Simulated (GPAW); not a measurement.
# Deformation density of ZnF₂

ZnF₂, tetragonal, space group P4₂/mnm (No. 136), with a = 4.784 Å and c = 3.150 Å. The map shows the electron density less that of free, spherical, neutral atoms set at the same places, in a plane through a Zn atom and its nearest F neighbour. It comes from a PBE density from GPAW (a 550 eV cutoff and 4 × 4 × 6 k-points). The cell and the atoms were relaxed with PBE first. Red marks more electrons than in the free atoms, blue fewer; grey discs hide the 0.65 Å about each nucleus in or near the plane.

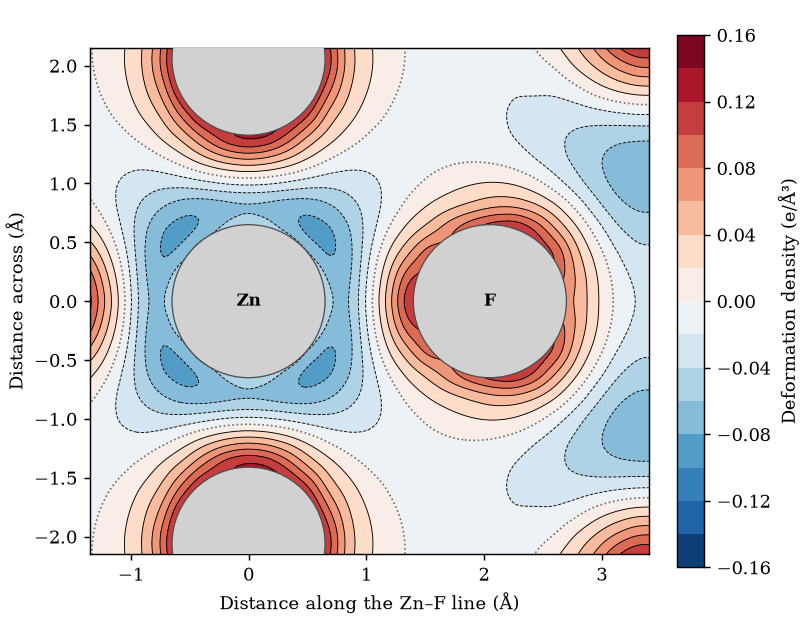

Zn and F are 2.05 Å apart. Halfway between them the deformation density is −0.008 e/Å³. In this plane F sits in a shell of extra electrons and Zn in one of missing electrons. Summed over the region nearest to each atom, the charges are F −0.21 e and Zn +0.41 e (positive: electrons lost). Charges counted in this way are much smaller than oxidation numbers.

Values given without a source come from calculations.

Cost of the run (GPAW, SCF and density, PBE, ZnF2, 6 atoms, k-mesh 6×4×4, cutoff 550 eV): 12 s of wall time on 4 MPI ranks of Intel Xeon 6975P-C (Granite Rapids), shared host.
